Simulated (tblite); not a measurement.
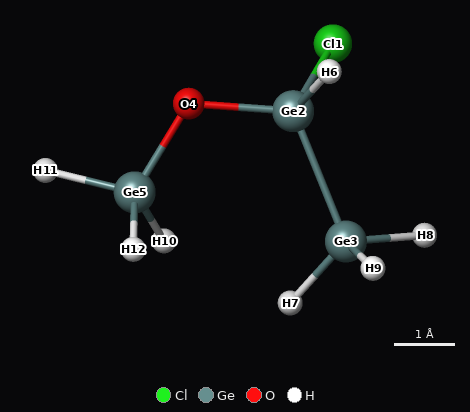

Figure 1. The structure as given in the input (ball-and-stick view, seen on its broad side; atoms are numbered from 1 in the order of the input). Sticks mark near contacts.

**Geometry relaxation of Ge$_{3}$H$_{7}$ClO (part 1 of 2)**

System: Ge$_{3}$H$_{7}$ClO.
Method: GFN1-xTB, R-SCC, ALPB solvent furane (tblite 0.8.0).

The input (script.py)
```python
# GFN1-xTB geometry optimisation with ASE
import json
import numpy as np
from ase import Atoms
from rdkit import Chem
from rdkit.Chem import AllChem
from tblite.ase import TBLite
from ase.units import Hartree
from ase.units import Debye
from ase.optimize import LBFGS

rdmol = Chem.AddHs(Chem.MolFromSmiles('[Cl][GeH]([GeH3])[O][GeH3]'))
AllChem.EmbedMolecule(rdmol, randomSeed=8023)
AllChem.MMFFOptimizeMolecule(rdmol, maxIters=200)
molecule = Atoms([a.GetSymbol() for a in rdmol.GetAtoms()], positions=rdmol.GetConformer().GetPositions())
start = molecule.get_positions()

molecule.calc = TBLite(
    method="GFN1-xTB",
    multiplicity=1,
    accuracy=0.1,
    solvation=("alpb", "furane"),
    verbosity=0,
)
opt = LBFGS(molecule, trajectory="opt.traj", logfile="-")
done = opt.run(fmax=0.005, steps=500)
print("converged:", done, "after", opt.nsteps, "steps")
print(f"Potential energy: {molecule.get_potential_energy() / Hartree:.6f} Eh")
print(f"Dipole: {np.linalg.norm(molecule.get_dipole_moment()) / Debye:.4f} D")
for a, q in zip(molecule, molecule.get_charges()):
    print(f"{a.symbol}{a.index + 1} {q:+.4f}")
print("Final positions (angstrom):")
for a in molecule:
    print(f"{a.symbol:<2} {a.x:12.6f} {a.y:12.6f} {a.z:12.6f}")
print(f"largest displacement {np.linalg.norm(molecule.positions - start, axis=1).max():.4f} angstrom")
json.dump(dict(energy=molecule.get_potential_energy(), forces=molecule.get_forces().tolist(), dipole=molecule.get_dipole_moment().tolist(), charges=molecule.get_charges().tolist(),
               symbols=molecule.get_chemical_symbols(), start=start.tolist(), final=molecule.positions.tolist(), success=bool(done)), open("results.json", "w"))
```

Machine: 1 thread of Intel Xeon (Granite Rapids), 64 GiB of memory available, shared host.

Launch command:
```bash
python script.py
```

Output
```
Step     Time          Energy          fmax
LBFGS:    0 17:55:09     -484.290818        1.866102
LBFGS:    1 17:55:09     -484.436511        1.176412
LBFGS:    2 17:55:09     -484.576294        0.573220
LBFGS:    3 17:55:09     -484.594573        0.482412
LBFGS:    4 17:55:09     -484.631375        0.412848
LBFGS:    5 17:55:09     -484.641995        0.387907
LBFGS:    6 17:55:09     -484.664502        0.300411
LBFGS:    7 17:55:09     -484.675237        0.266407
LBFGS:    8 17:55:09     -484.687334        0.290224
LBFGS:    9 17:55:09     -484.698898        0.278974
LBFGS:   10 17:55:09     -484.709842        0.249463
LBFGS:   11 17:55:09     -484.717230        0.220894
LBFGS:   12 17:55:09     -484.723492        0.198579
LBFGS:   13 17:55:09     -484.729519        0.264401
LBFGS:   14 17:55:09     -484.736143        0.290622
LBFGS:   15 17:55:09     -484.744168        0.234486
LBFGS:   16 17:55:09     -484.751851        0.257871
LBFGS:   17 17:55:09     -484.756938        0.183715
LBFGS:   18 17:55:09     -484.761067        0.205241
LBFGS:   19 17:55:09     -484.766969        0.258432
LBFGS:   20 17:55:09     -484.775065        0.291552
LBFGS:   21 17:55:09     -484.784917        0.309781
LBFGS:   22 17:55:09     -484.794243        0.305228
LBFGS:   23 17:55:09     -484.800146        0.219607
LBFGS:   24 17:55:09     -484.802802        0.106342
LBFGS:   25 17:55:09     -484.804822        0.109367
LBFGS:   26 17:55:09     -484.806888        0.151486
LBFGS:   27 17:55:09     -484.809260        0.166047
LBFGS:   28 17:55:09     -484.811832        0.155689
LBFGS:   29 17:55:09     -484.813970        0.098578
LBFGS:   30 17:55:09     -484.815317        0.082612
LBFGS:   31 17:55:09     -484.816278        0.082663
LBFGS:   32 17:55:09     -484.817173        0.089642
LBFGS:   33 17:55:09     -484.818131        0.110303
LBFGS:   34 17:55:09     -484.819348        0.115035
LBFGS:   35 17:55:09     -484.821004        0.113917
LBFGS:   36 17:55:09     -484.823229        0.177506
LBFGS:   37 17:55:09     -484.825953        0.201195
LBFGS:   38 17:55:09     -484.828793        0.157845
LBFGS:   39 17:55:09     -484.831173        0.096572
LBFGS:   40 17:55:09     -484.832559        0.109912
LBFGS:   41 17:55:09     -484.833701        0.101758
LBFGS:   42 17:55:10     -484.835406        0.120337
LBFGS:   43 17:55:10     -484.838240        0.174126
LBFGS:   44 17:55:10     -484.842531        0.190804
LBFGS:   45 17:55:10     -484.847747        0.234008
LBFGS:   46 17:55:10     -484.850475        0.132661
LBFGS:   47 17:55:10     -484.852617        0.123960
LBFGS:   48 17:55:10     -484.853882        0.094817
LBFGS:   49 17:55:10     -484.855692        0.112843
LBFGS:   50 17:55:10     -484.857611        0.131189
LBFGS:   51 17:55:10     -484.860516        0.131820
LBFGS:   52 17:55:10     -484.862848        0.117433
LBFGS:   53 17:55:10     -484.864173        0.059534
LBFGS:   54 17:55:10     -484.864655        0.055476
LBFGS:   55 17:55:10     -484.865139        0.058032
LBFGS:   56 17:55:10     -484.865677        0.070429
LBFGS:   57 17:55:10     -484.866764        0.080874
LBFGS:   58 17:55:10     -484.867432        0.060377
LBFGS:   59 17:55:10     -484.868396        0.055975
LBFGS:   60 17:55:10     -484.869093        0.057862
LBFGS:   61 17:55:10     -484.869613        0.057307
LBFGS:   62 17:55:10     -484.870011        0.046222
LBFGS:   63 17:55:10     -484.870502        0.051601
LBFGS:   64 17:55:10     -484.871134        0.063265
LBFGS:   65 17:55:10     -484.871729        0.054614
LBFGS:   66 17:55:10     -484.872158        0.041517
LBFGS:   67 17:55:10     -484.872479        0.036171
LBFGS:   68 17:55:10     -484.872799        0.042353
LBFGS:   69 17:55:10     -484.873203        0.061444
LBFGS:   70 17:55:10     -484.873619        0.061516
LBFGS:   71 17:55:10     -484.873910        0.035633
LBFGS:   72 17:55:10     -484.874064        0.029253
LBFGS:   73 17:55:10     -484.874163        0.030712
LBFGS:   74 17:55:10     -484.874288        0.033909
LBFGS:   75 17:55:10     -484.874495        0.049204
LBFGS:   76 17:55:10     -484.874797        0.047618
LBFGS:   77 17:55:10     -484.875085        0.033151
LBFGS:   78 17:55:10     -484.875215        0.019560
LBFGS:   79 17:55:10     -484.875274        0.016591
LBFGS:   80 17:55:10     -484.875316        0.018694
LBFGS:   81 17:55:10     -484.875409        0.020551
LBFGS:   82 17:55:10     -484.875518        0.024184
LBFGS:   83 17:55:10     -484.875617        0.024630
LBFGS:   84 17:55:10     -484.875706        0.031490
LBFGS:   85 17:55:10     -484.875755        0.021032
LBFGS:   86 17:55:10     -484.875790        0.011884
LBFGS:   87 17:55:10     -484.875813        0.010538
LBFGS:   88 17:55:10     -484.875841        0.013387
LBFGS:   89 17:55:10     -484.875884        0.016189
LBFGS:   90 17:55:10     -484.875944        0.015175
LBFGS:   91 17:55:10     -484.875996        0.014190
LBFGS:   92 17:55:10     -484.876026        0.015884
LBFGS:   93 17:55:10     -484.876046        0.016721
LBFGS:   94 17:55:10     -484.876075        0.017705
LBFGS:   95 17:55:10     -484.876136        0.018815
LBFGS:   96 17:55:10     -484.876254        0.023113
LBFGS:   97 17:55:10     -484.876416        0.028742
LBFGS:   98 17:55:10     -484.876557        0.026255
LBFGS:   99 17:55:10     -484.876636        0.020156
LBFGS:  100 17:55:10     -484.876682        0.020085
LBFGS:  101 17:55:10     -484.876742        0.024525
LBFGS:  102 17:55:10     -484.876855        0.024830
LBFGS:  103 17:55:10     -484.877065        0.019703
LBFGS:  104 17:55:10     -484.877150        0.012706
LBFGS:  105 17:55:10     -484.877180        0.005470
LBFGS:  106 17:55:10     -484.877186        0.004125
converged: True after 106 steps
Potential energy: -17.818908 Eh
Dipole: 1.6526 D
Cl1 -0.1017
Ge2 +0.4292
Ge3 +0.0703
O4 -0.5161
Ge5 +0.3477
H6 -0.0146
H7 -0.0314
H8 -0.0403
H9 -0.0333
H10 -0.0377
H11 -0.0358
H12 -0.0362
Final positions (angstrom):
Cl    -0.693165    -2.586826     0.112551
Ge    -0.460058    -0.653470     1.033876
Ge    -2.263936     0.631599     0.246642
O      1.031309     0.053630     0.326339
Ge     2.395855     0.130403    -0.816647
H     -0.141449    -0.869011     2.467193
H     -2.165087     0.630814    -1.254961
H     -3.631337     0.095787     0.547992
H     -2.312131     2.077623     0.640615
H      2.214867    -0.880535    -1.891204
H      3.632521    -0.137244    -0.036896
H      2.392611     1.507230    -1.375502
largest displacement 1.4253 angstrom
```

Trajectory as extended XYZ (Å, eV, eV/Å), 18 of the 107 frames kept, from step=0 to step=106
```
12
Properties=species:S:1:pos:R:3:forces:R:3 step=0 energy=-484.29082
Cl   -0.9271   -2.8464    0.9472    0.2580   0.2651   0.0600
Ge   -0.2654   -0.7826    1.1524   -1.1688   0.1645   1.0275
Ge   -1.6881    0.5744   -0.1506   -0.5711  -0.0069   0.1976
O     1.4473   -0.7098    0.7689    0.3766   0.0479  -0.2363
Ge    1.8789    0.1722   -0.6935    1.2725   0.5812  -1.2351
H    -0.4374   -0.3596    2.6442    0.2470  -0.4312  -0.7084
H    -1.1838    0.8648   -1.5739   -0.4547   0.0805   0.5515
H    -3.0647   -0.1588   -0.2350    0.6911   0.5749  -0.1152
H    -1.9725    1.8841    0.6451    0.0996  -0.5771  -0.6347
H     0.9846   -0.1612   -1.9109    0.4291   0.0685   0.6739
H     3.3439   -0.1980   -1.0849   -0.9614   0.1265   0.4074
H     1.8843    1.7209   -0.5090   -0.2178  -0.8940   0.0115
12
Properties=species:S:1:pos:R:3:forces:R:3 step=6 energy=-484.66450
Cl   -0.8807   -2.8203    0.9646    0.0617  -0.1142  -0.0096
Ge   -0.3162   -0.7679    1.1924   -0.0297  -0.0234   0.2980
Ge   -1.7134    0.5537   -0.1143   -0.2019   0.0287   0.0612
O     1.4060   -0.6592    0.6954    0.0639  -0.1065   0.1789
Ge    1.9564    0.1930   -0.7518    0.1111   0.0996  -0.2023
H    -0.3848   -0.4290    2.6457    0.1495  -0.1227  -0.0160
H    -1.2668    0.8891   -1.4926    0.0443   0.0586  -0.1810
H    -3.0450   -0.0891   -0.2753   -0.2049  -0.0015  -0.0594
H    -1.9808    1.8580    0.5510   -0.0885   0.2138   0.0138
H     1.0344   -0.1639   -1.8638    0.0547  -0.0430  -0.1697
H     3.3453   -0.2224   -1.0477    0.0226  -0.0410   0.1152
H     1.8458    1.6580   -0.5036    0.0170   0.0515  -0.0292
12
Properties=species:S:1:pos:R:3:forces:R:3 step=12 energy=-484.72349
Cl   -0.8296   -2.8469    0.9721    0.0100   0.0412  -0.0284
Ge   -0.3338   -0.7724    1.2362    0.0439   0.0868  -0.0248
Ge   -1.7784    0.5655   -0.0868   -0.0094   0.0110   0.0187
O     1.3916   -0.6387    0.6812   -0.1849   0.0509  -0.0357
Ge    1.9822    0.2004   -0.7877    0.0420  -0.1328   0.1416
H    -0.2925   -0.5091    2.7071    0.0324  -0.0463  -0.1385
H    -1.3010    0.9080   -1.4789    0.0502  -0.1174   0.1158
H    -3.1288   -0.0505   -0.3189    0.0449   0.0579   0.0648
H    -2.0296    1.9241    0.5036   -0.0661  -0.0473   0.0258
H     1.0938   -0.1836   -1.9211    0.0972  -0.0067  -0.0967
H     3.3846   -0.2562   -0.9851   -0.1397   0.0799   0.0624
H     1.8414    1.6595   -0.5218    0.0795   0.0227  -0.1050
12
Properties=species:S:1:pos:R:3:forces:R:3 step=19 energy=-484.76697
Cl   -0.7892   -2.8365    0.9466   -0.1279  -0.0685  -0.0953
Ge   -0.3759   -0.7555    1.2564   -0.0004  -0.0549  -0.0695
Ge   -1.8400    0.5826   -0.0288   -0.0469   0.0727  -0.0972
O     1.3052   -0.5923    0.6528    0.0731   0.1484  -0.1985
Ge    1.9815    0.1892   -0.7980    0.1779  -0.0423   0.0177
H    -0.1994   -0.5924    2.7098   -0.0850   0.0852   0.2279
H    -1.2777    0.8428   -1.4115    0.0107  -0.0761   0.1424
H    -3.1958    0.0053   -0.3087    0.0242  -0.0430   0.0654
H    -2.1187    1.9646    0.4914    0.0286  -0.0471   0.0305
H     1.2273   -0.2057   -2.0180   -0.0254  -0.0429  -0.0397
H     3.3916   -0.2632   -0.8785   -0.0101  -0.0162   0.0497
H     1.8910    1.6612   -0.6136   -0.0188   0.0848  -0.0335
12
Properties=species:S:1:pos:R:3:forces:R:3 step=25 energy=-484.80482
Cl   -0.8272   -2.8310    0.8667   -0.0397   0.1011  -0.0128
Ge   -0.4112   -0.7559    1.2808    0.0046  -0.0205  -0.0001
Ge   -1.8898    0.5906    0.0296   -0.0035  -0.0579   0.0863
O     1.2207   -0.4995    0.5729    0.0493   0.0112   0.0517
Ge    2.0323    0.2049   -0.8460   -0.0801   0.0325  -0.0245
H    -0.1837   -0.6201    2.7438   -0.0274  -0.0345  -0.0299
H    -1.2310    0.7460   -1.3143   -0.0523   0.0499  -0.0337
H    -3.2403    0.0198   -0.2560   -0.0609  -0.0827  -0.0111
H    -2.1780    1.9796    0.5114    0.0722   0.0237  -0.0083
H     1.3470   -0.2392   -2.0964    0.0770  -0.0004   0.0285
H     3.4282   -0.2838   -0.7679    0.0189   0.0021   0.0072
H     1.9331    1.6885   -0.7245    0.0419  -0.0246  -0.0531
12
Properties=species:S:1:pos:R:3:forces:R:3 step=31 energy=-484.81628
Cl   -0.8634   -2.7984    0.8279   -0.0051  -0.0556  -0.0395
Ge   -0.4117   -0.7511    1.2865    0.0012   0.0795   0.0225
Ge   -1.9208    0.5765    0.0636   -0.0076   0.0267  -0.0358
O     1.2125   -0.4591    0.5697   -0.0244   0.0014   0.0419
Ge    2.0436    0.2114   -0.8552    0.0294  -0.0020  -0.0013
H    -0.1893   -0.6484    2.7512    0.0156  -0.0260  -0.0234
H    -1.2558    0.7353   -1.2806   -0.0596   0.0010  -0.0474
H    -3.2694   -0.0085   -0.2371    0.0357   0.0210   0.0497
H    -2.1629    1.9870    0.5122   -0.0267  -0.0223   0.0131
H     1.4167   -0.2589   -2.1225   -0.0079  -0.0339   0.0212
H     3.4341   -0.2827   -0.7269    0.0449   0.0030   0.0066
H     1.9662    1.6969   -0.7889    0.0046   0.0070  -0.0074
12
Properties=species:S:1:pos:R:3:forces:R:3 step=37 energy=-484.82595
Cl   -0.8916   -2.7774    0.7702    0.0643   0.1385  -0.0003
Ge   -0.4177   -0.7224    1.2834    0.0443  -0.1868  -0.0602
Ge   -1.9331    0.5842    0.0589   -0.0111   0.0242  -0.0587
O     1.2184   -0.4185    0.5948    0.0425   0.0405  -0.0810
Ge    2.0703    0.2093   -0.8475    0.0799  -0.0430   0.0671
H    -0.1858   -0.6903    2.7474   -0.0133   0.0142   0.0023
H    -1.3388    0.7405   -1.3194   -0.0119  -0.0155   0.0280
H    -3.2773   -0.0285   -0.1770   -0.0409   0.0155   0.0423
H    -2.1683    1.9841    0.5292   -0.0494   0.0519   0.0003
H     1.4579   -0.3059   -2.1041   -0.0174  -0.0316   0.0255
H     3.4699   -0.2737   -0.6973   -0.0779   0.0260   0.0189
H     1.9961    1.6985   -0.8387   -0.0090  -0.0339   0.0158
12
Properties=species:S:1:pos:R:3:forces:R:3 step=44 energy=-484.84253
Cl   -0.8774   -2.6904    0.5822    0.0432  -0.0495  -0.0690
Ge   -0.4235   -0.6936    1.2609   -0.0622   0.0539  -0.1721
Ge   -2.0235    0.6145    0.1198    0.0186  -0.0773   0.0891
O     1.1763   -0.2659    0.5595    0.0403  -0.0358  -0.0014
Ge    2.1702    0.1913   -0.8492   -0.1140   0.0729  -0.0512
H    -0.1381   -0.8168    2.7053   -0.0176   0.0865   0.0755
H    -1.5154    0.6894   -1.2946    0.0239  -0.0021  -0.0235
H    -3.3778   -0.0100   -0.0001   -0.0494  -0.0294   0.0285
H    -2.2761    2.0305    0.5249    0.0204   0.0773   0.0254
H     1.6568   -0.4608   -2.0897    0.0260   0.0006   0.0678
H     3.5392   -0.2631   -0.5130    0.0452  -0.0081   0.0069
H     2.0892    1.6750   -1.0060    0.0258  -0.0890   0.0240
```

The tblite run behind this (12 atoms in its input) took 1.3 s of wall time on one thread of Intel Xeon 6975P-C (Granite Rapids). The machine was shared, so the time is rough.
